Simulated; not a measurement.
# Band-structure calculation of MgZn₅S₆

The run: band-structure calculation of MgZn₅S₆ (P31m, 12 atoms in the cell). Method and program: DFT PBE, scalar-relativistic, plane waves, PAW, no spin polarisation.

The structure was made by a generator, so it may or may not be a known phase.

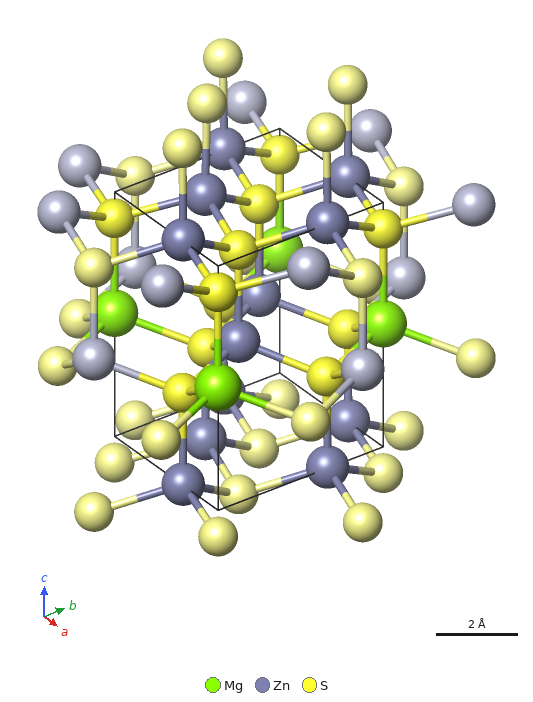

*The structure as given in the input (ball-and-stick view of the cell of the calculation, seen slightly off an axis; neighbours outside the cell are drawn fainter). An atom can appear more than once, as a periodic image.*

Near neighbours in the periodic cell (some may lie outside the picture): Mg has 4 S at 2.45 to 2.47 Å; Zn has 4 S at 2.35 to 2.37 Å; S has 1 Mg at 2.45 to 2.47 Å and 3 Zn at 2.35 to 2.37 Å; S has 4 Zn at 2.37 Å.

### The input
```yaml
crystal:
  lattice:
    - [6.7194440634, 0.0, 0.0]
    - [-3.3597220317, 5.8192092582, 0.0]
    - [0.0, 0.0, 6.3414472082]
  atoms:
    - { symbol: Mg, position: [0.0, 0.0, 0.5038942889] }
    - { symbol: Zn, position: [0.3367989656, 0.3367989656, 0.0052209048] }
    - { symbol: Zn, position: [0.0, 0.6632010344, 0.0052209048] }
    - { symbol: Zn, position: [0.6632010344, 0.0, 0.0052209048] }
    - { symbol: Zn, position: [0.6666666667, 0.3333333333, 0.5047799873] }
    - { symbol: Zn, position: [0.3333333333, 0.6666666667, 0.5047799873] }
    - { symbol: S, position: [0.3443090248, 0.3443090248, 0.3772841487] }
    - { symbol: S, position: [0.0, 0.6556909752, 0.3772841487] }
    - { symbol: S, position: [0.6556909752, 0.0, 0.3772841487] }
    - { symbol: S, position: [0.6666666667, 0.3333333333, 0.8781624658] }
    - { symbol: S, position: [0.3333333333, 0.6666666667, 0.8781624658] }
    - { symbol: S, position: [0.0, 0.0, 0.8927055847] }
basis:
  ecutwfc: 420
kpoints:
  mp_grid: { grid: [6, 6, 4] }
  band_path:
    path:
      - [[0.0, 0.0, 0.0], [0.5, 0.0, 0.0], [0.33333333, 0.33333333, 0.0], [0.0, 0.0, 0.0], [0.0, 0.0, 0.5], [0.5, 0.0, 0.5], [0.33333333, 0.33333333, 0.5], [0.0, 0.0, 0.5]]
      - [[0.5, 0.0, 0.5], [0.5, 0.0, 0.0]]
      - [[0.33333333, 0.33333333, 0.5], [0.33333333, 0.33333333, 0.0], [0.33333333, 0.33333333, -0.5]]
    npoints: 10
hamiltonian:
  xc: pbe
scf:
  occupations: { method: gaussian, width: 0.02 }
  n_extra_bands: 30
output:
  forces: true
  stress: true
  eigenvalues: true
  populations: true
  dos: { projected: true, de: 0.02, nscf_kmesh: { grid: [9, 9, 6] } }
  bader: false
  write_density: true
  write_potential: true
  elf: true
  volumetric_format: npy
```

Hardware: 1 thread of Intel Xeon @ 2.50GHz (Skylake/Cascade Lake), 189 GiB of memory available, shared host.

Launched with:
```bash
dft run input.yaml --threads 1 --pin off --max-ram 2560MiB --backend cpu --events-out ev --progress --plain --runs-dir out
```

### Output
```
scf.n_extra_bands = 30 over 53 filled bands (N_el = 106.0): the run solves 83 bands
Engine: dft, x86_64-unknown-linux-gnu
Pseudopotentials: kind: paw
Pseudopotential: Mg, paw, valence charge 10, recommended cutoff 420 eV (normal), Mg.paw
Pseudopotential: Zn, paw, valence charge 12, recommended cutoff 420 eV (normal), Zn.paw
Pseudopotential: S, paw, valence charge 6, recommended cutoff 420 eV (normal), S.paw
Functional definition: PBE
  parameter kappa = 0.804
  parameter beta = 0.06672455060314922
  exchange = pbe_x(kappa = kappa, mu = beta*pi^2/3)
  correlation = pbe_c(beta = beta)
Crystal: 12 atoms, lattice volume = 247.962 Å³
Basis set: ecut = 420 eV, 4917 PW (Γ), exchange–correlation on 90×90×90 points (8 copies of the dense FFT grid, shifted against one another)
Bands: 83, of which v1, the nominal top of the filled ones, is band 53 counted from 1 (52 counted from 0)
Symmetry: 6 space group operations
Space group: P31m (ITA 157), of the structure as read, at distance tolerance 6.3e-5 Å
k-points: 24 of 144 (time reversal used)
Non-local potential: Mg, projectors of the file, l = 0: 3, l = 1: 2, l = 2: 1
Non-local potential: Zn, projectors of the file, l = 0: 2, l = 1: 2, l = 2: 3, l = 3: 1
Non-local potential: S, projectors of the file, l = 0: 2, l = 1: 2, l = 2: 2
PAW form: soft (Blöchl's): semilocal exchange-correlation on the pseudo side does not see the compensation charge
PAW one-centre angular grid: Mg, 110 points (default); XC on 64 Gauss nodes
PAW one-centre angular grid: Zn, 590 points (default); XC on 64 Gauss nodes
PAW one-centre angular grid: S, 110 points (default); XC on 64 Gauss nodes
Initial density: superposition of atomic densities (neutral atoms: chi_scale 0, normalization atom), corrected by the library's trained network
Initial wavefunctions: pseudopotential atomic-orbital guess
Functional: x = pbe(κ = 0.804, μ = 0.2195149727645171), c = pbe(β = 0.06672455060314922)
SCF iter   1: F=—  HF=-23942.324462 eV  |F-HF|=—  |Δ(HF+E_count)|=         —  Δρ=5.51e-4  dr2=8.88e-4  ethr=1.77e-3  ⟨swp⟩=6.3  Hψ=9322  notcnv=0  defer=200
preconditioner: auto → Resta (q_TF=auto, 2.368 Å⁻¹)  ε∞=4.3  [insulator: Δε(μ)=2.242 eV  Ē_g=12.797 eV  σ=0.020 eV  W_gap=1.00  n_scr=58 (ndim 8)  ℏωp=23.3 eV  f_vac=0.043  D(μ)=0.00/eV (n_scr^D=0)  ε∞_Penn≈4.3]
SCF iter   2: F=—  HF=-23942.324271 eV  |F-HF|=—  |Δ(HF+E_count)|=   1.90e-4  Δρ=3.70e-4  dr2=3.25e-4  ethr=8.38e-7  ⟨swp⟩=2.1  Hψ=3580  notcnv=0  defer=462
SCF iter   3: F=—  HF=-23942.324460 eV  |F-HF|=—  |Δ(HF+E_count)|=   1.89e-4  Δρ=1.53e-4  dr2=3.61e-5  ethr=3.07e-7  ⟨swp⟩=2.0  Hψ=2687  notcnv=0  defer=462
SCF iter   4: F=—  HF=-23942.324449 eV  |F-HF|=—  |Δ(HF+E_count)|=   1.16e-5  Δρ=7.57e-5  dr2=1.24e-5  ethr=3.40e-8  ⟨swp⟩=2.0  Hψ=2663  notcnv=0  defer=462
SCF iter   5: F=—  HF=-23942.324447 eV  |F-HF|=—  |Δ(HF+E_count)|=   1.11e-6  Δρ=3.56e-5  dr2=2.86e-6  ethr=1.17e-8  ⟨swp⟩=2.0  Hψ=2685  notcnv=0  defer=462
SCF iter   6: F=—  HF=-23942.324451 eV  |F-HF|=—  |Δ(HF+E_count)|=   3.08e-6  Δρ=7.10e-6  dr2=1.84e-7  ethr=2.70e-9  ⟨swp⟩=2.0  Hψ=2687  notcnv=0  defer=462
SCF iter   7: F=-23942.324451 eV  HF=-23942.324451 eV  |F-HF|=1.21e-8  |Δ(HF+E_count)|=   2.74e-7  Δρ=3.55e-6  dr2=2.43e-8  ethr=9.43e-11  ⟨swp⟩=15.5  Hψ=14824  notcnv=0
SCF 1 converged in 7 iterations: F = -23942.324451 eV  dr2 = 2.43e-8
  greatest PAW one-centre occupation: 1.000 electrons in one spin orbital (limit 2), on the Mg atom at site 0 (counted from 0), in its partial waves of l = 0
```

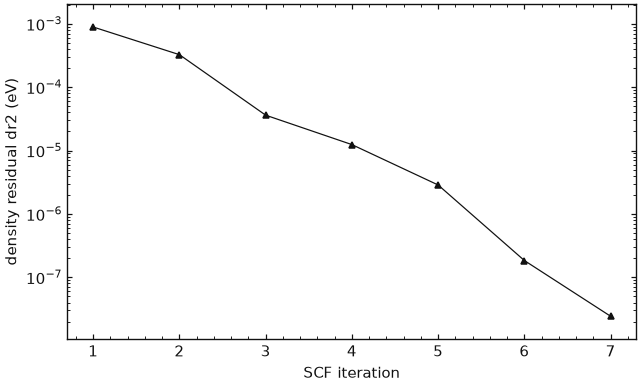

*Convergence of the self-consistent field: density residual dr2 against the SCF iteration.*

The residual falls at every step.

```
NSCF: frozen V_eff on 103 k-points
NSCF: frozen V_eff on 62 k-points
SCF converged after 7 iterations
Free energy (F): -23942.324451 eV
Harris-Foulkes:  -23942.324451 eV  (|F-HF|=1.21e-8)
Internal energy: -23942.324451 eV  (E = F + TS)
E sigma→0 (E₀):  -23942.324451 eV
Fermi energy:    6.188851 eV
--- Per-component energies (eV) ---
  E_band       = -371.722499
  E_kinetic    = 1372.770760
  E_local      = -12253.251063  (includes V_loc(G=0)·N_el)
  E_nonlocal   = 3338.881803
  E_hartree    = 5019.738285
  E_xc         = -1297.296501
  E_vxc        = -821.461315  (∫ρ·V_xc dr)
  E_paw        = -13037.349206  (= ΣΔE_a)
  E_vpaw       = -2048.138927  (= ΣTr[D̂ρ^β])
  E_aug_tail   = -0.001773  (compensation charges beyond the density's cutoff)
  E_ewald      = -7085.816755
  E_smearing   = -0.000000  (= −TS)
  E_closure    = -0.000000  (closes the sum)
  Σ components = -23942.324451   (vs F -23942.324451, Δ=0.00e0)
--- Forces (eV/Å), atoms counted from 1 ---
  atom   1  Mg    -0.00000000     0.00000000    -0.00234927
  atom   2  Zn    -0.00034956    -0.00060545    -0.00071872
  atom   3  Zn    -0.00034956     0.00060545    -0.00071872
  atom   4  Zn     0.00069912     0.00000000    -0.00071872
  atom   5  Zn     0.00000000     0.00000000     0.00182405
  atom   6  Zn     0.00000000    -0.00000000     0.00182405
  atom   7  S      0.00053888     0.00093337     0.00183162
  atom   8  S      0.00053888    -0.00093337     0.00183162
  atom   9  S     -0.00107776     0.00000000     0.00183162
  atom  10  S     -0.00000000     0.00000000    -0.00314126
  atom  11  S     -0.00000000     0.00000000    -0.00314126
  atom  12  S     -0.00000000     0.00000000     0.00162195
  max |Σ_I F_I| component: 2.30e-5 eV/Å
--- Stress (GPa, compression-positive) ---
       -0.002199       0.000000       0.000000
        0.000000      -0.002199       0.000000
       -0.000000       0.000000       0.003693
  P = ⅓ Tr σ = -0.0002 GPa (-0.002 kbar)
--- Band table (eV; the first three rows and the last of 24) ---
  k-point 0: bands = ["-69.4547", "-36.2112", "-36.2100", "-36.2100", "-7.6571", "-6.7925", "-6.6833", "-6.5562", "-6.5501", "-6.5501", "-1.0093", "-1.0093", "-0.9911", "-0.9506", "-0.9506", "-0.8580", "-0.8580", "-0.8186", "-0.7892", "-0.7892", "-0.6879", "-0.6545", "-0.6524", "-0.6524", "-0.6152", "-0.6152", "-0.5903", "-0.5903", "-0.5645", "-0.5645", "-0.4866", "-0.4444", "-0.4444", "-0.3727", "-0.3344", "0.2079", "0.9232", "0.9693", "0.9693", "1.6047", "1.6047", "1.9604", "2.9550", "2.9665", "2.9665", "3.1013", "3.2218", "3.2218", "4.2765", "4.2765", "5.0160", "5.0656", "5.0656", "7.3120", "8.4307", "9.4917", "9.4917", "10.8844", "10.8844", "11.0351", "11.5434", "11.5628", "11.5628", "11.9062", "12.6345", "12.6345", "12.8304", "12.8304", "12.8308", "13.0625", "13.0625", "13.1495", "14.1775", "14.3828", "14.5479", "14.5479", "14.7480", "14.7649", "14.7649", "15.1918", "15.1918", "16.0234", "16.2659"]
  k-point 1: bands = ["-69.4547", "-36.2112", "-36.2100", "-36.2100", "-7.5491", "-6.9374", "-6.6766", "-6.5504", "-6.5431", "-6.5431", "-0.9987", "-0.9985", "-0.9985", "-0.9451", "-0.9451", "-0.8674", "-0.8674", "-0.8553", "-0.8098", "-0.8098", "-0.7870", "-0.6792", "-0.6712", "-0.6709", "-0.6709", "-0.6175", "-0.6175", "-0.6037", "-0.6037", "-0.5753", "-0.5753", "-0.4222", "-0.4222", "-0.3409", "-0.3290", "0.6970", "0.7330", "0.7330", "0.9135", "1.7307", "1.8103", "1.8103", "2.9106", "2.9106", "3.4169", "3.4644", "3.4644", "3.5006", "4.0643", "4.3831", "4.3831", "4.9462", "4.9462", "8.0836", "8.6451", "10.0596", "10.0596", "10.2531", "10.2531", "10.2601", "10.8552", "11.6290", "11.6290", "11.6388", "12.3522", "12.3522", "12.4371", "12.4371", "12.6267", "12.6652", "12.6652", "12.7913", "13.3756", "14.7725", "14.7725", "15.1655", "15.2168", "15.2971", "15.2971", "15.4229", "15.4229", "15.5738", "15.5738"]
  k-point 2: bands = ["-69.4547", "-36.2112", "-36.2100", "-36.2100", "-7.3128", "-7.2091", "-6.6698", "-6.5454", "-6.5360", "-6.5360", "-0.9897", "-0.9897", "-0.9846", "-0.9502", "-0.9371", "-0.9371", "-0.8946", "-0.8650", "-0.8650", "-0.8427", "-0.8427", "-0.6982", "-0.6982", "-0.6972", "-0.6820", "-0.6225", "-0.6225", "-0.6095", "-0.6095", "-0.5801", "-0.5801", "-0.4015", "-0.4015", "-0.3309", "-0.2854", "0.5196", "0.5560", "0.5560", "1.3699", "2.2402", "2.2425", "2.2425", "2.4099", "2.4099", "2.6571", "3.8673", "3.9135", "3.9135", "3.9487", "4.5959", "4.5959", "4.7209", "4.7209", "8.5143", "8.9761", "9.5485", "9.5841", "9.5841", "10.3698", "11.2716", "11.2716", "11.5287", "11.5287", "11.7527", "11.8376", "11.8376", "12.0851", "12.1316", "12.1316", "12.2756", "12.2756", "12.7086", "12.7286", "14.4724", "14.4724", "14.7614", "14.7614", "15.1863", "15.2321", "15.5058", "15.5058", "16.6727", "16.6727"]
  k-point 23: bands = ["-69.4547", "-36.2112", "-36.2100", "-36.2100", "-7.0669", "-7.0669", "-6.9024", "-6.6559", "-6.6559", "-6.5510", "-1.0080", "-1.0080", "-0.9485", "-0.9294", "-0.9126", "-0.9126", "-0.8893", "-0.8748", "-0.8748", "-0.8261", "-0.8139", "-0.8139", "-0.7485", "-0.6961", "-0.6961", "-0.6241", "-0.6037", "-0.6037", "-0.5801", "-0.5765", "-0.5765", "-0.5289", "-0.4745", "-0.4745", "-0.4221", "0.7656", "0.7656", "1.1579", "1.7238", "1.7238", "2.2729", "2.4803", "2.4803", "2.5706", "3.4909", "3.5062", "3.5062", "4.1561", "4.1773", "4.1773", "4.2820", "4.2820", "4.3428", "8.7990", "8.7990", "9.1711", "9.2953", "9.2953", "9.6656", "10.7926", "10.7926", "10.8844", "11.2187", "11.2187", "11.6089", "12.5182", "12.6359", "12.6359", "13.1686", "13.1686", "13.2935", "13.7381", "13.7381", "13.9471", "14.7200", "14.7284", "14.7284", "14.9066", "14.9066", "15.1599", "16.0580", "16.0580", "16.1855"]
--- Löwdin populations: 12 sites ---
  site symbol       q [e]
     0     Mg      8.5769
     1     Zn     10.7288
     2     Zn     10.7288
     3     Zn     10.7288
     4     Zn     10.7243
     5     Zn     10.7243
     6      S      7.1377
     7      S      7.1377
     8      S      7.1377
     9      S      7.0771
    10      S      7.0771
    11      S      7.1366
  spilling = 0.010227 (of n_electrons = 106.000000)
```

### File populations.tsv
```
# site	symbol	l	j	q
# orbitals = lowdin
# n_electrons = 106.000000
# spilling = 0.010227
0	Mg	0_2S	-	1.998526
0	Mg	0_3S	-	0.578490
0	Mg	1_2P	-	5.999932
1	Zn	0_4S	-	0.750804
1	Zn	2_3D	-	9.977984
2	Zn	0_4S	-	0.750804
2	Zn	2_3D	-	9.977984
3	Zn	0_4S	-	0.750804
3	Zn	2_3D	-	9.977984
4	Zn	0_4S	-	0.747580
4	Zn	2_3D	-	9.976765
5	Zn	0_4S	-	0.747580
5	Zn	2_3D	-	9.976765
6	S	0_3S	-	1.853153
6	S	1_3P	-	5.284544
7	S	0_3S	-	1.853153
7	S	1_3P	-	5.284544
8	S	0_3S	-	1.853153
8	S	1_3P	-	5.284544
9	S	0_3S	-	1.861224
9	S	1_3P	-	5.215896
10	S	0_3S	-	1.861224
10	S	1_3P	-	5.215896
11	S	0_3S	-	1.857361
11	S	1_3P	-	5.279244
```

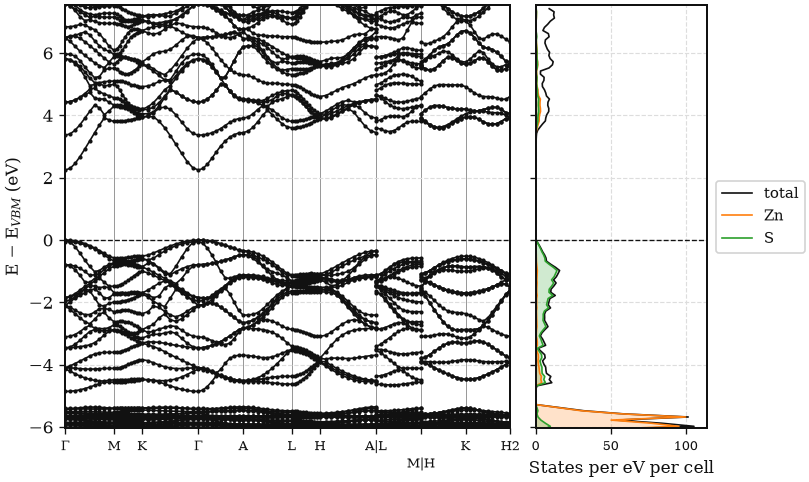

*Band structure along Γ–M–K–Γ–A–L–H–A|L–M|H–K–H2 and density of states (projected on Löwdin-orthogonalised atomic shells), with energies from the valence-band top.*

There is a gap of 2.25 eV on this path, direct, at Γ.

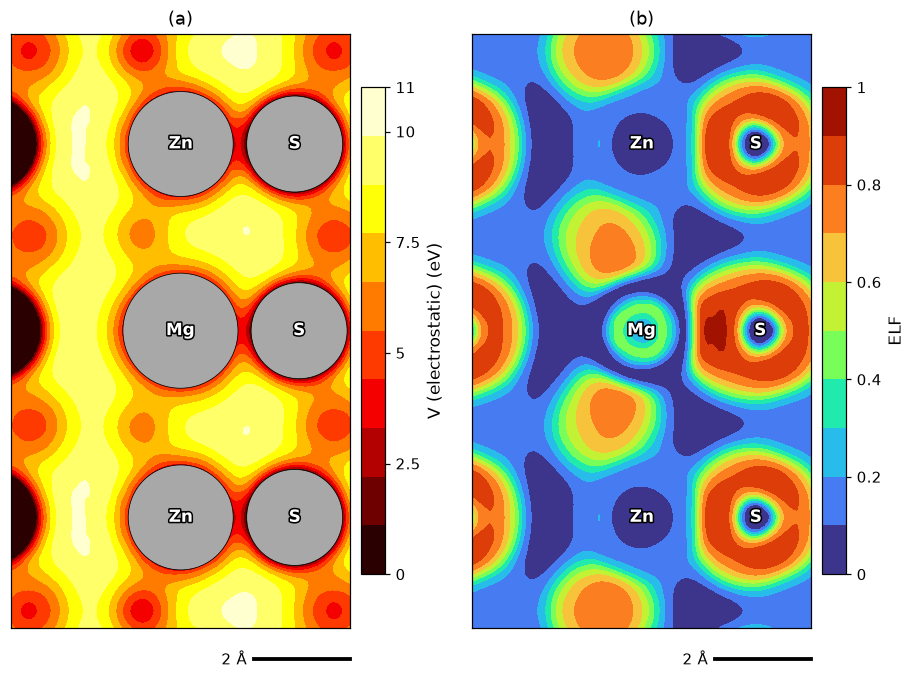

*(a) electrostatic potential energy of an electron; (b) ELF on the (110) plane of the conventional cell. Grey discs, where drawn, cover atomic cores.*

The section cuts through Mg, Zn and S sites. Zn–S (2.37 Å): the ELF is about 0.55 at the midpoint. Mg–S (2.47 Å): the ELF is about 0.85 at the midpoint. Outside the cores the potential energy rises away from the atoms and is highest about 2.2 Å from the nearest atoms; outside the discs it spans about 10 eV, and its zero is arbitrary. Core electrons are frozen (PAW), so the fields are smoothed inside the atomic spheres.

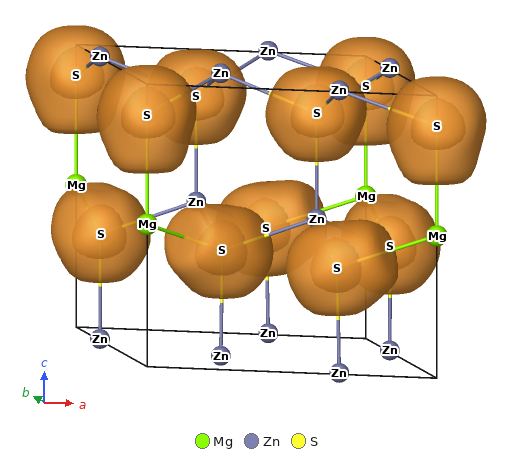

*Isosurface of the electron localisation function at 0.75 (orange), seen slightly off an axis. Core shells and regions of very low density are left out. Sticks mark near contacts. The outline is the cell set on symmetry axes.*

Profiles from the grid: Zn–S (2.35 Å): the ELF is about 0.55 at the midpoint. Mg–S (2.45 Å): the ELF is about 0.85 at the midpoint.

### Results in brief

| quantity | value |
| --- | --- |
| outcome | converged |
| space group (tolerance 0.01 Å) | P31m (157) |
| electrons treated | 106 |
| free energy | −23942.3245 eV |
| Fermi energy | 6.189 eV |
| gap on the k-point mesh | 2.25 eV |
| gap on the band path | 2.25 eV |
| pressure | 0.00 GPa |
| largest force (length of the vector) | 0.003 eV/Å |
| wall time | 8.8 min |
| peak memory | 1.3 GiB |
